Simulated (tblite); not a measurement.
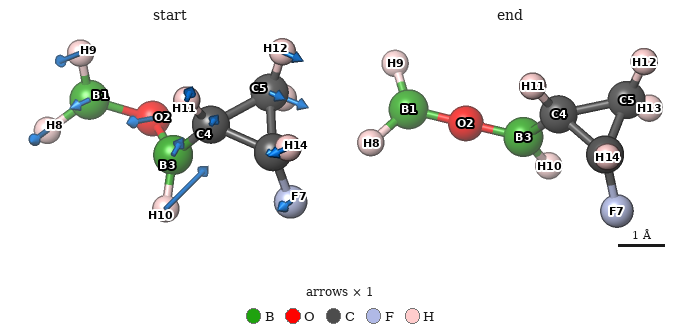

The structure of C$_{3}$H$_{7}$B$_{2}$FO before (left) and after (right) a relaxation, at one scale. The blue arrows give the displacements, at their true length.

Style: ball-and-stick. Shown at a tilt.

Theory: GFN2-xTB geometry optimisation, gas phase (tblite). 

Summarise the run.

The largest move after the best rigid fit is that of an H atom, 1.75 Å. By element the largest moves are H 1.75 Å, O 0.89 Å, B 0.55 Å, F 0.51 Å, C 0.43 Å. Among the contacts that change: B–O 1.478 → 1.296 Å, B–O 1.452 → 1.300 Å, C–C 1.519 → 1.482 Å, C–H 1.119 → 1.086 Å. Among the angles between lasting bonds that change: B–O–B 105.3° → 178.9°, F–C–H 120.8° → 109.3°, H–C–H 121.9° → 114.5°. Groups turn about B–C by about 90°. After 123 geometry steps the energy has fallen by 203.0 kJ/mol.

The GFN2-xTB geometry optimisation behind this (14 atoms in its input) took 1.7 s on one thread of Intel Xeon at 2.5 GHz, with a peak memory of 0.18 GiB. The host was shared, so the time is rough.
